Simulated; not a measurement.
# Quasiparticle gap of Ge5F2 (fluorine-terminated (110) film, 5 layers)

How far does one-shot GW move the PBEsol gap of Ge5F2 (fluorine-terminated (110) film, 5 layers)?

Main program and level: unnamed code; PBEsol, then G0W0 on it, plane waves, PAW.

## Step 1: The starting structure

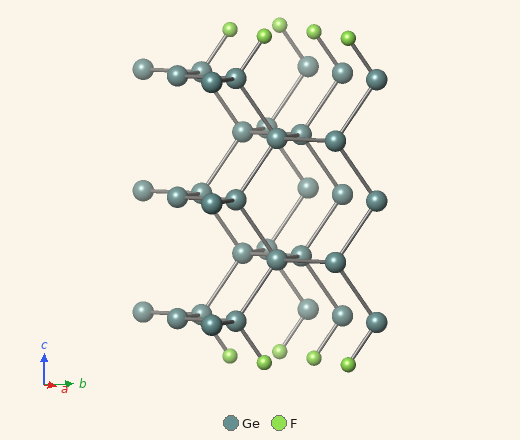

The cell as given, from the side, with the c axis up (germanium teal, fluorine green). 2×1×1 cells are drawn. Some periodic images of atoms are drawn too.

The cell holds 14 atoms: 10 Ge and 4 F. Its edges and angles: a = 4.001 Å, b = 5.658 Å, c = 48.700 Å, α = 90.0°, β = 90.0°, γ = 90.0°. It derives from Ge. Vacuum lies along c.

Coordinates:

```cif
data_structure
_symmetry_space_group_name_H-M 'P 1'
_symmetry_Int_Tables_number 1
_cell_length_a 4.0008
_cell_length_b 5.6580
_cell_length_c 48.7000
_cell_angle_alpha 90.000
_cell_angle_beta 90.000
_cell_angle_gamma 90.000
_cell_volume 1102.40
loop_
_atom_site_label
_atom_site_type_symbol
_atom_site_fract_x
_atom_site_fract_y
_atom_site_fract_z
_atom_site_occupancy
Ge1 Ge 0.00000 0.00000 0.41785 1
Ge2 Ge 0.00000 0.75000 0.45892 1
Ge3 Ge 0.50000 0.50000 0.45892 1
Ge4 Ge 0.50000 0.25000 0.41785 1
Ge5 Ge 0.00000 0.00000 0.50000 1
Ge6 Ge 0.00000 0.75000 0.54108 1
Ge7 Ge 0.50000 0.50000 0.54108 1
Ge8 Ge 0.50000 0.25000 0.50000 1
Ge9 Ge 0.00000 0.00000 0.58215 1
Ge10 Ge 0.50000 0.25000 0.58215 1
F11 F 0.00000 0.82760 0.38952 1
F12 F 0.50000 0.42240 0.38952 1
F13 F 0.00000 0.82760 0.61048 1
F14 F 0.50000 0.42240 0.61048 1
```

The start is a generated structure, not a measured one. The Coulomb interaction is cut off across the vacuum.

## Step 2: Relaxing the structure

Gaps follow bond lengths, so the structure is brought to rest first.

This step: DFT, PBEsol, plane waves, PAW; PAW set soft_1.

File input.yaml:

```yaml
crystal:
  lattice:
    - [4.000810168, 0.0, 0.0]
    - [0.0, 5.658, 0.0]
    - [0.0, 0.0, 48.7]
  atoms:
    - { symbol: Ge, position: [0.0, 0.0, 0.4178478408] }
    - { symbol: Ge, position: [0.0, 0.75, 0.45892392] }
    - { symbol: Ge, position: [0.5, 0.5, 0.45892392] }
    - { symbol: Ge, position: [0.5, 0.25, 0.4178478408] }
    - { symbol: Ge, position: [0.0, 0.0, 0.5] }
    - { symbol: Ge, position: [0.0, 0.75, 0.54107608] }
    - { symbol: Ge, position: [0.5, 0.5, 0.54107608] }
    - { symbol: Ge, position: [0.5, 0.25, 0.5] }
    - { symbol: Ge, position: [0.0, 0.0, 0.5821521592] }
    - { symbol: Ge, position: [0.5, 0.25, 0.5821521592] }
    - { symbol: F, position: [0.0, 0.827601046, 0.3895219476] }
    - { symbol: F, position: [0.5, 0.422398954, 0.3895219476] }
    - { symbol: F, position: [0.0, 0.827601046, 0.6104780524] }
    - { symbol: F, position: [0.5, 0.422398954, 0.6104780524] }
  periodic: [true, true, false]
kpoints:
  mp_grid: { grid: [6, 4, 1] }
hamiltonian:
  xc: pbesol
  pseudopotentials: { kind: paw, paw: { folder: soft_1 }, xc_functional: pbe }
scf:
  occupations: { method: fermi_dirac, width: 0.02 }
relax:
  f_tol: 0.02
  max_steps: 100
output:
  write_density: true
  write_potential: true
  elf: true
  volumetric_format: npy
```

Run with:

```console
> dft run input.yaml --threads 3 --pin off --max-ram 92160MiB --backend cuda --events-out ev --progress --plain --runs-dir out --devices 1 --max-vram 13GiB
```

Numbers of over 12 decimals in the logs are rounded to 6 here.

The log of the run:

```text
GPUs: using 1 of 1 available (devices: 1).
Engine: dft, x86_64-unknown-linux-gnu
Pseudopotentials: kind: paw
Pseudopotential: Ge, paw, valence charge 14, recommended cutoff 420 eV (normal), soft_1/Ge.paw
Pseudopotential: F, paw, valence charge 7, recommended cutoff 420 eV (normal), soft_1/F.paw
Functional definition: PBEsol
  exchange = pbesol_x
  correlation = pbesol_c
device memory: the entry about to start is reckoned to put 7.0 GiB on a device that reports 35.4 GiB free (of which the cap on the GPU budget leaves the run 13.0 GiB)
GPU FFT provider: cuFFT
GPU libraries: cuBLAS 13.8.2, cuFFT 12.4.0, cuSOLVER 12.3.4
Crystal: 14 atoms, lattice volume = 1102.402 Å³
Basis set: ecut = 420 eV, 21629 PW (Γ), exchange–correlation on 54×80×720 points (8 copies of the dense FFT grid, shifted against one another)
Bands: 101, of which v1, the nominal top of the filled ones, is band 84 counted from 1 (83 counted from 0)
Symmetry: 8 space group operations
Space group: Pmma (ITA 51), of the structure as read, at distance tolerance 1.0e-4 Å
k-points: 12 of 24
Non-local potential: Ge, projectors of the file, l = 0: 2, l = 1: 2, l = 2: 3, l = 3: 1
Non-local potential: F, projectors of the file, l = 0: 2, l = 1: 2, l = 2: 1
PAW form: soft (Blöchl's): semilocal exchange-correlation on the pseudo side does not see the compensation charge
PAW frozen core: Ge, regenerated for the run's functional, and the local potential with it (the file was generated under x = pbe(κ = 0.804, μ = 0.219515), c = pbe(β = 0.066725))
PAW frozen core: F, regenerated for the run's functional, and the local potential with it (the file was generated under x = pbe(κ = 0.804, μ = 0.219515), c = pbe(β = 0.066725))
PAW one-centre angular grid: Ge, 590 points (default); XC on 64 Gauss nodes
PAW one-centre angular grid: F, 110 points (default); XC on 64 Gauss nodes
Initial density: superposition of atomic densities (neutral atoms: chi_scale 0, normalization atom)
Initial wavefunctions: pseudopotential atomic-orbital guess
GPU buffer pool allocated for 388800 grid points (all kernels)
GPU transforms: local potential and band sums: pruned to the plane-wave sphere, on 27×40×360
Functional: x = pbesol(κ = 0.804, μ = 0.123457), c = pbesol(β = 0.046)
SCF iter   1: F=—  HF=-45738.703781 eV  |F-HF|=—  |Δ(HF+E_count)|=         —  Δρ=3.32e-2  dr2=1.12e1  ethr=3.10e-3  ⟨swp⟩=8.8  Hψ=5941  notcnv=0  defer=32
preconditioner: auto → Resta (q_TF=auto, 1.994 Å⁻¹)  ε∞=1.4  [insulator: Δε(μ)=0.391 eV  Ē_g=21.635 eV  σ=0.020 eV  W_gap=1.00  n_scr=154 (ndim 8)  ℏωp=14.5 eV  f_vac=0.733  D(μ)=0.00/eV (n_scr^D=0)  ε∞_Penn≈1.4  vacuum switching on, ρ_ref=3.4e-2 e/Å³]
SCF iter   2: F=—  HF=-45737.026415 eV  |F-HF|=—  |Δ(HF+E_count)|=    1.68e0  Δρ=2.53e-2  dr2=6.43e0  ethr=3.10e-3  ⟨swp⟩=4.5  Hψ=2390  notcnv=0  defer=129
SCF iter   3: F=—  HF=-45736.248545 eV  |F-HF|=—  |Δ(HF+E_count)|=   7.78e-1  Δρ=9.17e-3  dr2=1.91e0  ethr=3.10e-3  ⟨swp⟩=3.7  Hψ=1953  notcnv=0  defer=123
SCF iter   4: F=—  HF=-45736.034845 eV  |F-HF|=—  |Δ(HF+E_count)|=   2.14e-1  Δρ=4.89e-3  dr2=3.96e-1  ethr=1.14e-3  ⟨swp⟩=3.8  Hψ=1920  notcnv=0  defer=125
SCF iter   5: F=—  HF=-45735.974707 eV  |F-HF|=—  |Δ(HF+E_count)|=   6.01e-2  Δρ=1.33e-3  dr2=2.50e-2  ethr=2.36e-4  ⟨swp⟩=3.6  Hψ=1916  notcnv=0  defer=119
SCF iter   6: F=—  HF=-45735.973312 eV  |F-HF|=—  |Δ(HF+E_count)|=   1.39e-3  Δρ=3.45e-4  dr2=1.35e-3  ethr=1.49e-5  ⟨swp⟩=3.2  Hψ=1671  notcnv=0  defer=119
SCF iter   7: F=—  HF=-45735.973825 eV  |F-HF|=—  |Δ(HF+E_count)|=   5.13e-4  Δρ=1.03e-4  dr2=9.21e-5  ethr=8.02e-7  ⟨swp⟩=3.5  Hψ=2331  notcnv=0  defer=119
SCF iter   8: F=-45735.973841 eV  HF=-45735.973843 eV  |F-HF|=2.20e-6  |Δ(HF+E_count)|=   1.84e-5  Δρ=2.36e-5  dr2=8.78e-6  ethr=5.95e-9  ⟨swp⟩=13.2  Hψ=13546  notcnv=0
SCF 1 converged in 8 iterations: F = -45735.973841 eV  dr2 = 8.78e-6
  Residual-converged pass: ⟨swp⟩=1.2  Hψ=1264  notcnv=0  max |occ|·‖R‖ = 7.0e-9 eV (tolerance 1.0e-8 eV)  dr2=8.78e-6  dr2_onsite=4.51e-7  max |Δocc| = 1.9e-15
  greatest PAW one-centre occupation: 0.999 electrons in one spin orbital (limit 2), on the Ge atom at site 9 (counted from 0), in its partial waves of l = 2
relax step   1: F+E_penalty+E_count = -45735.97384113 eV  Δ(F+E_penalty+E_count) = +0.000e0 eV  max|allowed force component| = 1.307e0 eV/Å  Δτ_max = 0.0000 Å  (8 SCF iters, dr2 threshold 1.00e-5 eV, accepted)
[...]
relax step   2: F+E_penalty+E_count = -45736.10234165 eV  Δ(F+E_penalty+E_count) = -1.285e-1 eV  max|allowed force component| = 5.605e-1 eV/Å  Δτ_max = 0.1488 Å  (6 SCF iters, dr2 threshold 1.00e-4 eV, accepted)
[...]
relax step   3: F+E_penalty+E_count = -45736.13154704 eV  Δ(F+E_penalty+E_count) = -2.921e-2 eV  max|allowed force component| = 3.404e-1 eV/Å  Δτ_max = 0.1947 Å  (6 SCF iters, dr2 threshold 1.96e-5 eV, accepted)
[...]
relax step   4: F+E_penalty+E_count = -45736.15656849 eV  Δ(F+E_penalty+E_count) = -2.502e-2 eV  max|allowed force component| = 9.369e-2 eV/Å  Δτ_max = 0.0587 Å  (6 SCF iters, dr2 threshold 2.13e-5 eV, accepted)
[...]
relax step   5: F+E_penalty+E_count = -45736.15852159 eV  Δ(F+E_penalty+E_count) = -1.953e-3 eV  max|allowed force component| = 2.247e-3 eV/Å  Δτ_max = 0.0192 Å  (6 SCF iters, dr2 threshold 6.65e-7 eV, accepted)
[...]
relax step   6: F+E_penalty+E_count = -45736.15852166 eV  Δ(F+E_penalty+E_count) = -7.145e-8 eV  max|allowed force component| = 2.417e-3 eV/Å  Δτ_max = 0.0000 Å  (2 SCF iters, accepted)
device memory: the entry about to start is reckoned to put 7.3 GiB (of the 7.7 GiB reckoned in all, the device holds 0.4 GiB already) on a device that reports 27.2 GiB free (of which the cap on the GPU budget leaves the run 12.6 GiB)
NSCF: frozen V_eff on 12 k-points
the band table was solved once a step of the walk had ended and its energy, with any forces and stress, was formed, with the checks that follow a solve (7335 applications of the Hamiltonian). They found nothing against the state; the energy, forces and stress were not computed again (output.eigenvalues in the input reference)
WARN: The output density's exchange-correlation potential varies sharply where the density is thin. Do not read a vacuum level from v_tot or v_xc, or from such a field of the output density. On a cell that repeats whose density bears no net charge and no dipole along the vacuum's axis use v_es (v_loc + v_h of the components); under efield.dipole_correction with no amplitude use v_es + v_field, which holds any externa [...]
SCF converged after 2 iterations
Free energy (F): -45736.158522 eV
Harris-Foulkes:  -45736.158522 eV  (|F-HF|=6.28e-8)
Internal energy: -45736.158522 eV  (E = F + TS)
E sigma→0 (E₀):  -45736.158522 eV
Entropy (-TS):   -0.000000 eV (-0.000 meV/atom)
Fermi energy:    -6.463860 eV
--- Per-component energies (eV) ---
  E_band       = -4109.162044
  E_kinetic    = 1713.459363
  E_local      = -954869.223518  (includes V_loc(G=0)·N_el)
  E_nonlocal   = 2549.676348
  E_hartree    = 475375.425586
  E_xc         = -1010.224521
  E_vxc        = -1037.703385  (∫ρ·V_xc dr)
  E_paw        = -20521.386752  (= ΣΔE_a)
  E_vpaw       = -3216.229276  (= ΣTr[D̂ρ^β])
  E_aug_tail   = 0.002982  (compensation charges beyond the density's cutoff)
  E_ewald      = 451016.762842
  E_core_change = 9.349148  (= ΣΔE_core)
  E_smearing   = -0.000000  (= −TS)
  E_closure    = -0.000000  (closes the sum)
  Σ components = -45736.158522   (vs F -45736.158522, Δ=0.00e0)
--- Forces (eV/Å), atoms counted from 1 ---
  atom   1  Ge     0.00000000    -0.00029038    -0.00063728
  atom   2  Ge     0.00000000    -0.00010518    -0.00118218
  atom   3  Ge     0.00000000     0.00010518    -0.00118218
  atom   4  Ge     0.00000000     0.00029038    -0.00063728
  atom   5  Ge     0.00000000     0.00059864     0.00000000
  atom   6  Ge     0.00000000    -0.00010518     0.00118218
  atom   7  Ge     0.00000000     0.00010518     0.00118218
  atom   8  Ge     0.00000000    -0.00059864    -0.00000000
  atom   9  Ge     0.00000000    -0.00029038     0.00063728
  atom  10  Ge     0.00000000     0.00029038     0.00063728
  atom  11  F     -0.00000000    -0.00223069     0.00241720
  atom  12  F     -0.00000000     0.00223069     0.00241720
  atom  13  F     -0.00000000    -0.00223069    -0.00241720
  atom  14  F     -0.00000000     0.00223069    -0.00241720
  max |Σ_I F_I| component: 6.94e-18 eV/Å
--- Band table (eV; the first three rows and the last of 12) ---
  k-point 0: bands = [... 80 lower, -7.7965, -7.7699, -7.0625, -6.7445, -6.1791, -5.8202, -5.2709, -4.9128, ... 13 higher]
  k-point 1: bands = [... 80 lower, -7.7898, -7.7735, -7.3684, -7.3202, -6.1257, -5.7390, -5.5443, -5.1532, ... 13 higher]
  k-point 2: bands = [... 80 lower, -8.2162, -8.1250, -7.6897, -7.5919, -6.1277, -6.0954, -5.4721, -5.2246, ... 13 higher]
  k-point 11: bands = [... 80 lower, -8.4132, -8.4132, -8.3760, -8.3760, -5.7723, -5.7723, -4.0898, -4.0898, ... 13 higher]
  the weakly bound empty levels are not read free of the cell's end (no_gap_told)
--- Relaxed structure (6 steps of the walk, 6 accepted, 0 SCFs on fresh bases) ---
  F+E_penalty+E_count = -45736.15852166 eV   max|allowed force component| = 2.417e-3 eV/Å
  cell:  # Å, volume = 1102.4016 Å³
    - [4.000810168, 0.0, 0.0]
    - [0.0, 5.658, 0.0]
    - [0.0, 0.0, 48.7]
  atoms:
    - { symbol: Ge, position: [0, 0.00347392, 0.417923] }
    - { symbol: Ge, position: [0, 0.750023, 0.458922] }
    - { symbol: Ge, position: [0.5, 0.499977, 0.458922] }
    - { symbol: Ge, position: [0.5, 0.246526, 0.417923] }
    - { symbol: Ge, position: [0, 0.000222865, 0.5] }
    - { symbol: Ge, position: [0, 0.750023, 0.541078] }
    - { symbol: Ge, position: [0.5, 0.499977, 0.541078] }
    - { symbol: Ge, position: [0.5, 0.249777, 0.5] }
    - { symbol: Ge, position: [0, 0.00347392, 0.582077] }
    - { symbol: Ge, position: [0.5, 0.246526, 0.582077] }
    - { symbol: F, position: [0, 0.818507, 0.389287] }
    - { symbol: F, position: [0.5, 0.431493, 0.389287] }
    - { symbol: F, position: [0, 0.818507, 0.610713] }
    - { symbol: F, position: [0.5, 0.431493, 0.610713] }
```

Run time: 14 s. Hardware: 1 × NVIDIA H100 80GB HBM3 (shared by 6 runs) with 3 threads of AMD EPYC 7R13 (Zen 3), shared host; peak memory 1.6 GiB.

Relaxation path:

```csv
step,energy less that of the first step (eV),largest force component (eV/Å)
1,0.0000,1.3067
2,-0.1285,0.5605
3,-0.1577,0.3404
4,-0.1827,0.0937
5,-0.1847,0.0022
6,-0.1847,0.0024
```

The run keeps the 8 symmetry operations that it works with, so distortions that break them were not tested.

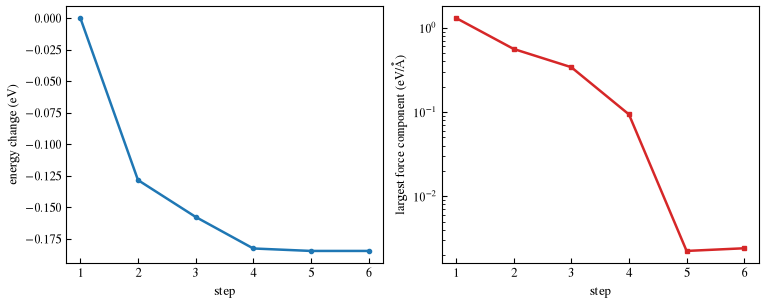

Energy and largest force along the relaxation.

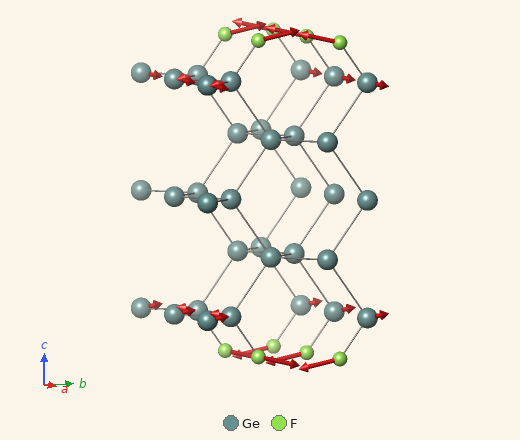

Displacements in the relaxation, exaggerated; the longest in the cell stands for 0.05 Å. 2×1×1 cells are drawn. Some periodic images of atoms are drawn too.

The atoms that moved most (Å):

```csv
atom,dx,dy,dz,length
F14,0.000,0.051,0.011,0.053
F13,0.000,-0.051,0.011,0.053
F12,0.000,0.051,-0.011,0.053
F11,0.000,-0.051,-0.011,0.053
Ge1,0.000,0.020,0.004,0.020
Ge9,0.000,0.020,-0.004,0.020
Ge4,0.000,-0.020,0.004,0.020
Ge10,0.000,-0.020,-0.004,0.020
```

(Continued in part 2 of 3.)

[Paths, hosts, dates, memory and timing lines, banners, echoed tables and standing remarks are left out of the program output.]

[Logs are printed without paths, hosts, clocks, repeated set-up lines and the standing remarks that a program may print on its own settings, such as how far it seeks lower states.]

[Runs of the session that timed out or met a known fault of the program may be left out.]

[Cells called generated may have been cut or substituted from an entry of the Crystallography Open Database or the Materials Project.]

[Hosts, paths, dates, database ids (printed as entryN), source tags and the programs' standing remarks are cut or masked in the printed files.]
